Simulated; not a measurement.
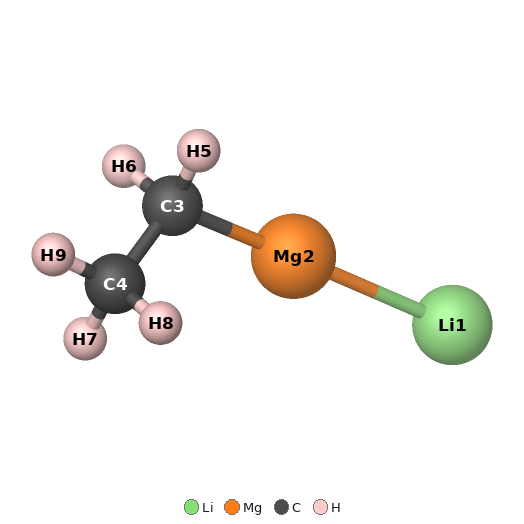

The atoms are numbered. The computed structure is the end point of a PBE0-D4/def2-TZVP optimisation. No frequency run is at hand to confirm it as a minimum.

What are the angles Li1–Mg2–C3, Mg2–C3–C4, Mg2–C3–H5, C4–C3–H5, C3–C4–H7, C3–C4–H9?

```tsv
angle	degrees
Li1–Mg2–C3	179.4
Mg2–C3–C4	115.8
Mg2–C3–H5	108.2
C4–C3–H5	109.6
C3–C4–H7	111.9
C3–C4–H9	113.4
```

The PBE0-D4/def2-TZVP relaxation behind this (9 atoms in its input) took 27 s of wall time on 2 threads of Arm Neoverse V1. The host was shared, and the program was a development build.
